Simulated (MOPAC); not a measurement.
**Optimise calculation, with input and output: CH5O2Si**

System: CH5O2Si, multiplicity 2, SMILES C[SiH]([O])O.
Method: RM1, ROHF, COSMO solvent hexane (MOPAC 23.2.5).

The geometry comes from this level: GFN2-xTB.

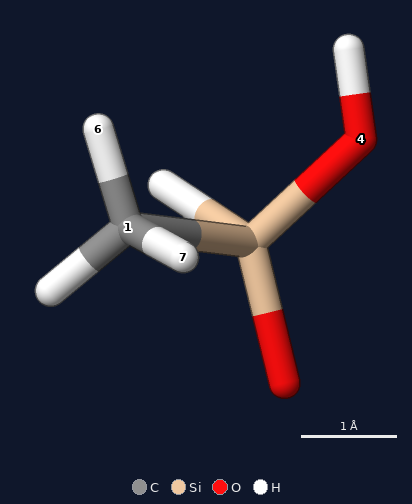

Fig. 1: The input geometry (stick view, seen at a tilt; atoms are numbered from 1 in the order of the input). Bond lengths as drawn: C–H 1.08 Å, C–Si 2.03 Å, H–O 0.95 Å, H–Si 1.47 Å and O–Si 1.52 to 1.63 Å.

## The input (calc.mop)
```
RM1 DOUBLET GNORM=1 RHF CYCLES=30 EPS=1.88 ITRY=69 LBFGS AUX(PRECISION=6) THREADS=1

C[SiH]([O])O
C      0.200680 1     1.163610 1    -0.118750 1
Si    -0.268580 1    -0.695430 1     0.534710 1
O      0.176820 1    -0.684550 1     1.990870 1
O      0.487210 1    -1.690990 1    -0.505810 1
H     -0.324560 1     1.850940 1     0.520770 1
H     -0.096810 1     1.238620 1    -1.152020 1
H      1.268120 1     1.221070 1     0.013690 1
H     -1.685690 1    -0.615160 1     0.138250 1
H      0.242820 1    -1.788110 1    -1.421700 1
```

Hardware: 1 thread of Arm Neoverse N1, 54 GiB of memory available, shared host.

Run as:
```bash
mopac calc.mop
```

## Log
```
MOPAC v23.2.5
RM1 CALCULATION RESULTS

 *  RM1        - The RM1 Hamiltonian to be used
 *  DOUBLET    - SPIN STATE DEFINED AS A DOUBLET
 *  RHF        - RESTRICTED HARTREE-FOCK CALCULATION
 *  EPS=1.88   - USE COSMO IMPLICIT SOLVATION MODEL
 *  LBFGS      - USE THE LBFGS GEOMETRY OPTIMIZER
 *  THREADS=1  - MULTI-THREADING NOT USED
 *  CYCLES=    - DO A MAXIMUM OF 30 STEPS
 *  GNORM      - EXIT WHEN GRADIENT NORM DROPS BELOW 1.000
 *  ITRY=      - DO A MAXIMUM OF    69 ITERATIONS FOR SCF
 *  AUX        - OUTPUT AUXILIARY INFORMATION
RM1 DOUBLET GNORM=1 RHF CYCLES=30 EPS=1.88 ITRY=69 LBFGS AUX(PRECISION=6) THREADS=1

 C[SiH]([O])O
   ATOM   CHEMICAL          X               Y               Z
  NUMBER   SYMBOL      (ANGSTROMS)     (ANGSTROMS)     (ANGSTROMS)

     1       C          0.20068000  *   1.16361000  *  -0.11875000  *
     2      Si         -0.26858000  *  -0.69543000  *   0.53471000  *
     3       O          0.17682000  *  -0.68455000  *   1.99087000  *
     4       O          0.48721000  *  -1.69099000  *  -0.50581000  *
     5       H         -0.32456000  *   1.85094000  *   0.52077000  *
     6       H         -0.09681000  *   1.23862000  *  -1.15202000  *
     7       H          1.26812000  *   1.22107000  *   0.01369000  *
     8       H         -1.68569000  *  -0.61516000  *   0.13825000  *
     9       H          0.24282000  *  -1.78811000  *  -1.42170000  *

          CARTESIAN COORDINATES

    NO.       ATOM           X           Y           Z

     1         C          0.2007      1.1636     -0.1187
     2        Si         -0.2686     -0.6954      0.5347
     3         O          0.1768     -0.6845      1.9909
     4         O          0.4872     -1.6910     -0.5058
     5         H         -0.3246      1.8509      0.5208
     6         H         -0.0968      1.2386     -1.1520
     7         H          1.2681      1.2211      0.0137
     8         H         -1.6857     -0.6152      0.1383
     9         H          0.2428     -1.7881     -1.4217

 DATA ARE NOT AVAILABLE FOR ELEMENT NO. 14

          SOME ELEMENTS HAVE BEEN SPECIFIED FOR WHICH
          NO PARAMETERS ARE AVAILABLE.  CALCULATION STOPPED.

          Parameters for some elements are missing

           Empirical Formula: C H5 O2 Si  =     9 atoms

 *                                                                            *
 *     Error and normal termination messages reported in this calculation     *
 *                                                                            *
 * Parameters for some elements are missing                                   *
 * JOB ENDED NORMALLY                                                         *
 *                                                                            *

 TOTAL JOB TIME:             0.00 SECONDS

 == MOPAC DONE ==
```

## What the run reported

| quantity | value |
| --- | --- |
| outcome | refused by the program |

## What went wrong

Some settings of this run were drawn to be unusual or wrong. The program refused the input: “Parameters for some elements are missing”
